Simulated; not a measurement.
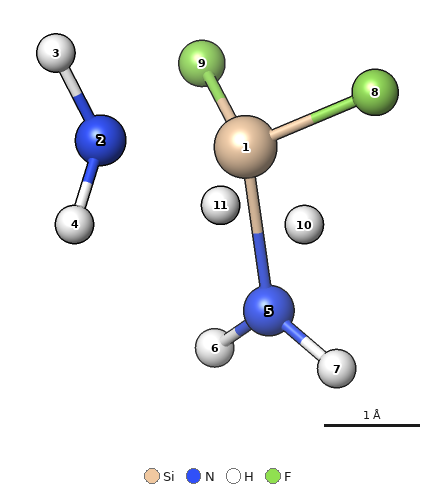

Figure 1. The starting structure (ball-and-stick view, seen at a tilt; atoms are numbered from 1 in the order of the input). Bond lengths as drawn: F–Si 1.59 Å, H–N 1.06 Å and N–Si 1.82 Å.

Geometry relaxation, with input and output: SiN2H6F2 (part 1 of 2)

The run: geometry relaxation of SiN2H6F2. Method and program: RKS B3LYP/def2-SVP.

The input holds or restrains some coordinates. It belongs to a series of runs on one base structure; here: pulled along the bonds that form and break, towards end A. Figures and captions count atoms from 1; the log counts them from 0 in places.

### Input file
```yaml
crystal:
  periodic: [false, false, false]
  atoms:
    - { symbol: Si, position_ang: [0.0, 0.0, 0.0] }
    - { symbol: "N", position_ang: [0.0, 0.0, 2.17] }
    - { symbol: H, position_ang: [-0.877, -0.2713, 2.7] }
    - { symbol: H, position_ang: [0.877, 0.2713, 2.7] }
    - { symbol: "N", position_ang: [1.7163, 0.0, -0.6061] }
    - { symbol: H, position_ang: [2.2145, -0.918, -0.7868] }
    - { symbol: H, position_ang: [2.2175, 0.918, -0.7783] }
    - { symbol: F, position_ang: [-0.7489, 1.2974, -0.5295] }
    - { symbol: F, position_ang: [-0.7489, -1.2974, -0.5295] }
    - { symbol: H, position_ang: [0.6598, 1.5344, 0.555] }
    - { symbol: H, position_ang: [0.5238, 1.218, 1.5131] }
basis:
  gaussian: { orbitals: def2-SVP }
hamiltonian:
  xc: b3lyp
relax:
  f_tol: 0.15
  max_steps: 25
  restrain:
    - { distance: [0, 9], at: 2.66, k: 30.0 }
    - { distance: [10, 1], at: 2.26, k: 30.0 }
    - { distance: [0, 1], at: 1.82, k: 30.0 }
    - { distance: [10, 9], at: 0.66, k: 30.0 }
output:
  orbitals: {}
```

Machine: 2 threads of Intel Xeon @ 2.50GHz (Skylake/Cascade Lake), 32 GiB of memory available, shared host.

Launch command:
```bash
dft run input.yaml --threads 2 --pin off --max-ram 3072MiB --backend cpu --events-out ev --progress --plain --runs-dir out
```

### Output
```
The last accepted step is kept in [file] (removed where the run ends without a failure and the disk answers)
Engine: dft, x86_64-unknown-linux-gnu
Functional definition: B3LYP
  parameter a0 = 0.2
  parameter ax = 0.72
  parameter ac = 0.81
  exchange = (1 - a0 - ax)*slater_x + ax*b88_x + a0*exact_x
  correlation = (1 - ac)*vwn_rpa_c + ac*lyp_c
1100 factors; integrals over basis functions are off by at most 2.9e-4 eV
mean field evaluation 1: about -16368.5079 eV, gradient 8.0e1 eV
mean field evaluation 2: about -16348.1354 eV, gradient 1.2e2 eV
mean field evaluation 4: about -16380.5538 eV, gradient 7.9e0 eV
mean field evaluation 8: about -16380.6800 eV, gradient 1.5e-1 eV
mean field evaluation 16: about -16380.6800 eV, gradient 7.9e-6 eV
mean field -16380.68000583 eV, -601.9788869906 hartree, gradient 7.8e-6 eV, S^2 0.000000; 0 other end points of the search recorded, 0 dependent functions left out
the calculation of the forces begins
reference -16380.68025046 eV, -601.9788959805 hartree; 26, 26 occupied and 78, 78 virtual orbitals, 1100 factors
relax step   1: F+E_penalty+E_count = -16380.68000583 eV  Δ(F+E_penalty+E_count) = +0.000e0 eV  max|allowed force component| = 5.228e0 eV/Å  E_restraint = 25.04394481 eV  max|allowed force component, restraints' pulls added| = 2.406e1 eV/Å  Δτ_max = 0.0000 Å  (27 SCF iters, accepted)
  distance Si 0 - H 9 = 1.7600 Å
  distance H 10 - N 1 = 1.4797 Å
  distance Si 0 - N 1 = 2.1700 Å
  distance H 10 - H 9 = 1.0181 Å
these checks for a lower state are left out or cut short: starts, cluster_reference, orbital_swaps, neighbouring_geometries, increment
1100 factors; integrals over basis functions are off by at most 3.4e-4 eV
mean field -16381.90980193 eV, -602.0240811635 hartree, gradient 5.7e-5 eV, S^2 0.000000; 0 other end points of the search recorded, 0 dependent functions left out
[... from here on the field's lines of each further geometry are left out, up to the last ...]
relax step   2: F+E_penalty+E_count = -16381.90980193 eV  Δ(F+E_penalty+E_count) = -1.230e0 eV  max|allowed force component| = 4.315e0 eV/Å  E_restraint = 12.17453063 eV  max|allowed force component, restraints' pulls added| = 1.683e1 eV/Å  Δτ_max = 0.1949 Å  (31 SCF iters, accepted)
relax step   3: F+E_penalty+E_count = -16382.56131578 eV  Δ(F+E_penalty+E_count) = -6.515e-1 eV  max|allowed force component| = 5.079e0 eV/Å  E_restraint = 3.57898385 eV  max|allowed force component, restraints' pulls added| = 1.167e1 eV/Å  Δτ_max = 0.1946 Å  (29 SCF iters, accepted)
relax step   4: F+E_penalty+E_count = -16383.46331654 eV  Δ(F+E_penalty+E_count) = -9.020e-1 eV  max|allowed force component| = 4.362e0 eV/Å  E_restraint = 0.58114354 eV  max|allowed force component, restraints' pulls added| = 5.680e0 eV/Å  Δτ_max = 0.1949 Å  (28 SCF iters, accepted)
relax step   5: F+E_penalty+E_count = -16384.52079620 eV  Δ(F+E_penalty+E_count) = -1.057e0 eV  max|allowed force component| = 1.662e0 eV/Å  E_restraint = 0.08292266 eV  max|allowed force component, restraints' pulls added| = 1.481e0 eV/Å  Δτ_max = 0.1948 Å  (28 SCF iters, accepted)
relax step   6: F+E_penalty+E_count = -16384.67398916 eV  Δ(F+E_penalty+E_count) = -1.532e-1 eV  max|allowed force component| = 2.103e0 eV/Å  E_restraint = 0.08733758 eV  max|allowed force component, restraints' pulls added| = 1.098e0 eV/Å  Δτ_max = 0.2000 Å  (28 SCF iters, accepted)
relax step   7: F+E_penalty+E_count = -16384.73574589 eV  Δ(F+E_penalty+E_count) = -6.176e-2 eV  max|allowed force component| = 1.682e0 eV/Å  E_restraint = 0.08908959 eV  max|allowed force component, restraints' pulls added| = 2.324e-1 eV/Å  Δτ_max = 0.1828 Å  (27 SCF iters, accepted)
relax step   8: F+E_penalty+E_count = -16384.77439455 eV  Δ(F+E_penalty+E_count) = -3.865e-2 eV  max|allowed force component| = 1.492e0 eV/Å  E_restraint = 0.12553222 eV  max|allowed force component, restraints' pulls added| = 9.254e-1 eV/Å  Δτ_max = 0.1930 Å  (24 SCF iters, accepted)
relax step   9: F+E_penalty+E_count = -16384.78854084 eV  Δ(F+E_penalty+E_count) = -1.415e-2 eV  max|allowed force component| = 1.375e0 eV/Å  E_restraint = 0.09595894 eV  max|allowed force component, restraints' pulls added| = 2.112e-1 eV/Å  Δτ_max = 0.2000 Å  (26 SCF iters, accepted)
relax step  10: F+E_penalty+E_count = -16384.78785375 eV  Δ(F+E_penalty+E_count) = +6.871e-4 eV  max|allowed force component| = 1.534e0 eV/Å  E_restraint = 0.08482174 eV  max|allowed force component, restraints' pulls added| = 1.870e-1 eV/Å  Δτ_max = 0.1326 Å  (26 SCF iters, accepted)
relax step  11: F+E_penalty+E_count = -16384.79590845 eV  Δ(F+E_penalty+E_count) = -8.055e-3 eV  max|allowed force component| = 1.461e0 eV/Å  E_restraint = 0.15423387 eV  max|allowed force component, restraints' pulls added| = 1.912e0 eV/Å  Δτ_max = 0.1453 Å  (27 SCF iters, rejected (line search))
relax step  12: F+E_penalty+E_count = -16384.80242332 eV  Δ(F+E_penalty+E_count) = -1.457e-2 eV  max|allowed force component| = 1.432e0 eV/Å  E_restraint = 0.08625931 eV  max|allowed force component, restraints' pulls added| = 7.769e-2 eV/Å  Δτ_max = 0.0727 Å  (24 SCF iters, accepted)
relax step  13: F+E_penalty+E_count = -16384.81651429 eV  Δ(F+E_penalty+E_count) = -1.409e-2 eV  max|allowed force component| = 1.336e0 eV/Å  E_restraint = 0.08907767 eV  max|allowed force component, restraints' pulls added| = 3.025e-1 eV/Å  Δτ_max = 0.0990 Å  (28 SCF iters, accepted)
relax step  14: F+E_penalty+E_count = -16384.84701700 eV  Δ(F+E_penalty+E_count) = -3.050e-2 eV  max|allowed force component| = 1.319e0 eV/Å  E_restraint = 0.09433205 eV  max|allowed force component, restraints' pulls added| = 3.016e-1 eV/Å  Δτ_max = 0.1497 Å  (27 SCF iters, accepted)
relax step  15: F+E_penalty+E_count = -16384.83914352 eV  Δ(F+E_penalty+E_count) = +7.873e-3 eV  max|allowed force component| = 1.413e0 eV/Å  E_restraint = 0.09331400 eV  max|allowed force component, restraints' pulls added| = 1.015e0 eV/Å  Δτ_max = 0.1982 Å  (28 SCF iters, rejected (line search))
relax step  16: F+E_penalty+E_count = -16384.87225248 eV  Δ(F+E_penalty+E_count) = -2.524e-2 eV  max|allowed force component| = 1.427e0 eV/Å  E_restraint = 0.09087639 eV  max|allowed force component, restraints' pulls added| = 1.532e-1 eV/Å  Δτ_max = 0.0991 Å  (26 SCF iters, accepted)
relax step  17: F+E_penalty+E_count = -16384.89204536 eV  Δ(F+E_penalty+E_count) = -1.979e-2 eV  max|allowed force component| = 1.429e0 eV/Å  E_restraint = 0.09145005 eV  max|allowed force component, restraints' pulls added| = 1.215e-1 eV/Å  Δτ_max = 0.1000 Å  (27 SCF iters, accepted)
relax step  18: F+E_penalty+E_count = -16384.89896709 eV  Δ(F+E_penalty+E_count) = -6.922e-3 eV  max|allowed force component| = 1.418e0 eV/Å  E_restraint = 0.09624112 eV  max|allowed force component, restraints' pulls added| = 5.969e-1 eV/Å  Δτ_max = 0.1468 Å  (26 SCF iters, accepted)
the calculation of the forces begins
reference -16384.90879429 eV, -602.1342921002 hartree; 26, 26 occupied and 78, 78 virtual orbitals, 1100 factors
relax step  19: F+E_penalty+E_count = -16384.90855897 eV  Δ(F+E_penalty+E_count) = -9.592e-3 eV  max|allowed force component| = 1.483e0 eV/Å  E_restraint = 0.09041123 eV  max|allowed force component, restraints' pulls added| = 4.744e-2 eV/Å  Δτ_max = 0.0736 Å  (25 SCF iters, accepted)
```

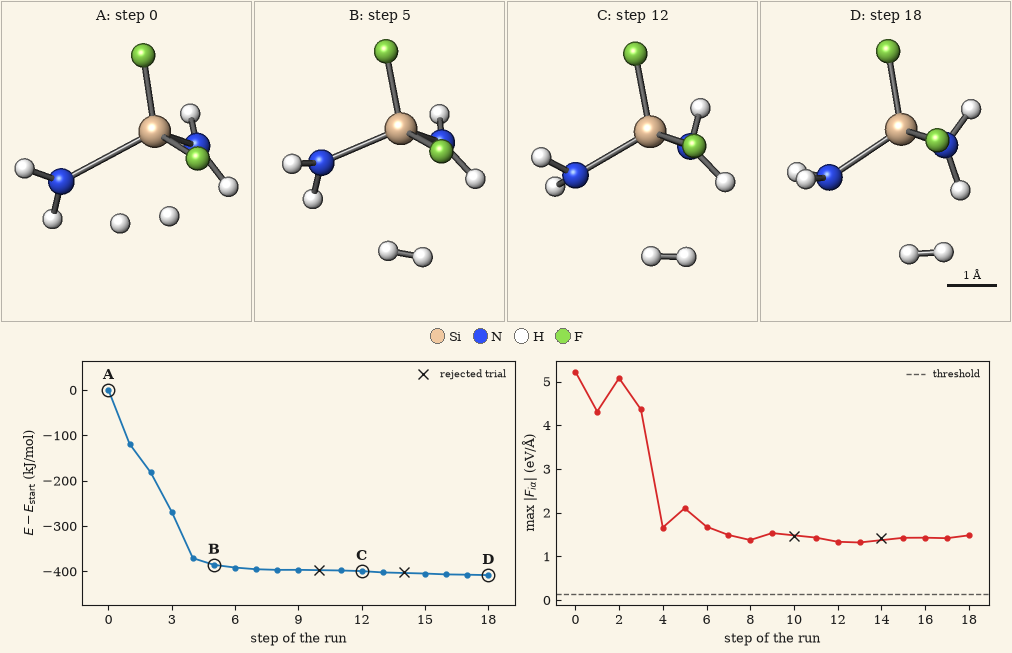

Figure 2. Frames of the restrained relaxation (ball-and-stick view, seen at a tilt) above the curves, on which the letters mark them (the first geometry is step 0 here and step 1 in the log).

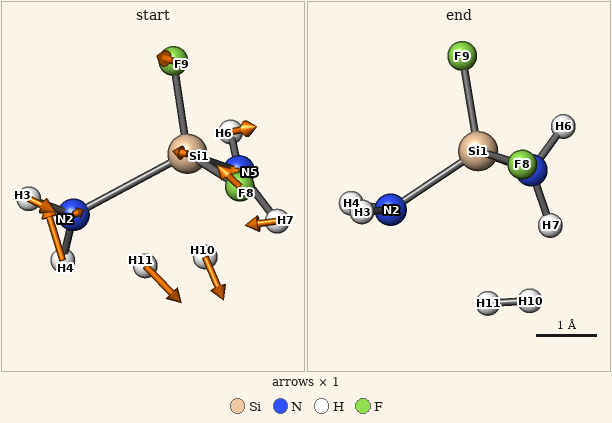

Figure 3. Before (left) and after (right) the restrained relaxation, at one scale (ball-and-stick view, seen at a tilt). The orange arrows give the displacements, at true length. The atom that moves furthest after the best rigid fit is H4 (1.01 Å). Largest moves by element: H 1.01 Å, F 0.55 Å, Si 0.30 Å, N 0.23 Å. Among the contacts that change: Si1–N2 2.170 → 1.771 Å, H10–H11 1.018 → 0.718 Å, Si1–N5 1.820 → 1.695 Å, N5–H6 1.060 → 1.014 Å. New bonds form: H10–H11 (1.02 → 0.72 Å). Among the angles that change: H3–N2–H4 120.0° → 110.7°, N5–Si1–F8 109.5° → 117.3°, H6–N5–H7 120.0° → 112.9°. After 18 geometry steps the energy has fallen by 408.0 kJ/mol. The largest force component goes from 5.2 to 1.5 eV/Å. The line search rejected the trial steps at points 10, 14 (counted from 0) and went back. (Atoms are counted from 1 in the order of the input.)

```
  distance Si 0 - H 9 = 2.6723 Å
  distance H 10 - N 1 = 2.2687 Å
  distance Si 0 - N 1 = 1.7709 Å
  distance H 10 - H 9 = 0.7183 Å
1100 factors; integrals over basis functions are off by at most 4.7e-4 eV
mean field -16384.90855897 eV, -602.1342834521 hartree, gradient 8.2e-5 eV, S^2 0.000000; 1 other end points of the search recorded, 0 dependent functions left out
the calculation of the forces begins
reference -16384.90879429 eV, -602.1342921002 hartree; 26, 26 occupied and 78, 78 virtual orbitals, 1100 factors
Total energy: -16384.90879429 eV, -602.1342921002 hartree
Atom 0 at     0.071549    -0.198434     0.199714 Å, force    -0.142939    -0.197920     1.387294 eV/Å
Atom 1 at     0.038031    -0.016394     1.960954 Å, force    -0.045560    -0.390800    -1.397611 eV/Å
Atom 2 at    -0.869489     0.153231     2.388262 Å, force    -0.000545     0.005030     0.011309 eV/Å
Atom 3 at     0.569406    -0.694902     2.501549 Å, force    -0.013904     0.012424     0.005416 eV/Å
Atom 4 at     1.650265    -0.098978    -0.409779 Å, force    -0.010090    -0.035718    -0.023489 eV/Å
Atom 5 at     1.920332    -0.636266    -1.226542 Å, force    -0.012276    -0.001149     0.005570 eV/Å
Atom 6 at     2.260016     0.690608    -0.237353 Å, force    -0.004830     0.000985     0.013630 eV/Å
Atom 7 at    -1.009829     0.865604    -0.363542 Å, force    -0.009129     0.020873     0.003314 eV/Å
Atom 8 at    -0.489785    -1.625439    -0.335621 Å, force     0.047436     0.011274     0.001216 eV/Å
Atom 9 at     0.852798     2.318131     0.644390 Å, force     0.133532     1.119895    -1.482763 eV/Å
Atom 10 at     0.840808     1.995238     1.285867 Å, force     0.058306    -0.544896     1.476115 eV/Å
Dipole moment:     0.415420    -0.022000     0.223203 e Å
```

### Trajectory as extended XYZ (Å, eV, eV/Å), 19 frames, from step=1 to step=19
```
11
Properties=species:S:1:pos:R:3:forces:R:3 step=1 energy=-16380.68001
Si    0.0000    0.0000    0.0000    5.2277   1.0463   3.0070
N     0.0000    0.0000    2.1700   -1.0016  -0.6749  -1.6872
H    -0.8770   -0.2713    2.7000    1.6781   0.4578  -0.3182
H     0.8770    0.2713    2.7000   -1.3009  -1.3565  -0.5062
N     1.7163    0.0000   -0.6061   -1.2261  -1.1753   0.0399
H     2.2145   -0.9180   -0.7868   -0.5645   1.7784  -0.0212
H     2.2175    0.9180   -0.7783   -0.7311  -1.8618   0.3901
F    -0.7489    1.2974   -0.5295   -2.4861  -0.0179  -1.3991
F    -0.7489   -1.2974   -0.5295   -0.4620  -0.4643   0.1647
H     0.6598    1.5344    0.5550    1.2434   0.8153   3.4037
H     0.5238    1.2180    1.5131   -0.3768   1.4528  -3.0734
11
Properties=species:S:1:pos:R:3:forces:R:3 step=2 energy=-16381.90980
Si   -0.0165   -0.0788    0.0380    4.3146   2.7764   3.2352
N    -0.0279   -0.0987    2.1402    0.8346  -0.3247  -2.0335
H    -0.8755   -0.2727    2.7023    0.7027   0.0409  -0.2865
H     0.8530    0.2542    2.6856   -2.2962  -1.2259  -1.3890
N     1.7006   -0.0116   -0.6027   -1.5959  -0.5735   0.4374
H     2.2114   -0.9069   -0.7881   -0.4558   1.3810   0.0777
H     2.2082    0.9022   -0.7737   -0.8267  -1.7704   0.3584
F    -0.7535    1.2669   -0.5257   -0.7852  -1.0697  -0.2396
F    -0.7630   -1.3240   -0.5348   -0.9291  -1.4453  -0.3128
H     0.7281    1.6780    0.6676    0.6155   0.6574   1.7039
H     0.5692    1.3437    1.3991    0.4214   1.5538  -1.5512
11
Properties=species:S:1:pos:R:3:forces:R:3 step=3 energy=-16382.56132
Si   -0.0368   -0.1798    0.1002    4.1468   5.0791   2.7199
N    -0.0450   -0.2204    2.0881    1.8920   0.3991  -1.6815
H    -0.8734   -0.2772    2.6911    0.2013  -0.0201  -0.5259
H     0.8089    0.2377    2.6512   -2.5729  -1.4971  -1.9830
N     1.6728   -0.0197   -0.5898   -1.6736  -0.7969   0.7554
H     2.2035   -0.8900   -0.7849   -0.3272   1.0013   0.1106
H     2.1924    0.8793   -0.7675   -0.9679  -1.4612   0.3951
F    -0.7409    1.2297   -0.5099   -0.0475  -1.9916   0.5835
F    -0.7839   -1.3605   -0.5457   -1.3702  -2.2874  -0.6971
H     0.7915    1.8423    0.7405    0.9354   1.9749  -1.8938
H     0.6450    1.5110    1.3346   -0.2162  -0.4000   2.2168
11
Properties=species:S:1:pos:R:3:forces:R:3 step=4 energy=-16383.46332
Si   -0.0224   -0.2272    0.1539    2.8529   4.3618   1.1535
N    -0.0436   -0.2976    2.0234    1.3837   0.8118  -0.6080
H    -0.8649   -0.2793    2.6543    0.2669  -0.1651  -0.9632
H     0.7577    0.1992    2.5934   -1.8739  -1.4224  -1.9212
N     1.6391   -0.0396   -0.5676   -1.2865  -0.7624   0.8214
H     2.1936   -0.8781   -0.7801   -0.2324   0.5199   0.1092
H     2.1592    0.8455   -0.7545   -0.9265  -1.0358   0.3839
F    -0.7371    1.1771   -0.4821    0.1291  -1.9337   0.8800
F    -0.7965   -1.3973   -0.5388   -0.7848  -1.4954  -0.2031
H     0.8586    2.0216    0.7772    0.7794   1.8419  -1.7263
H     0.6904    1.6282    1.3287   -0.3079  -0.7205   2.0738
```

Timing: the B3LYP/def2-SVP relaxation behind this (11 atoms in its input) needed 54 s of wall time on 2 threads of Intel Xeon Platinum 8259CL (Skylake/Cascade Lake). The machine was shared, and the program was a development build.
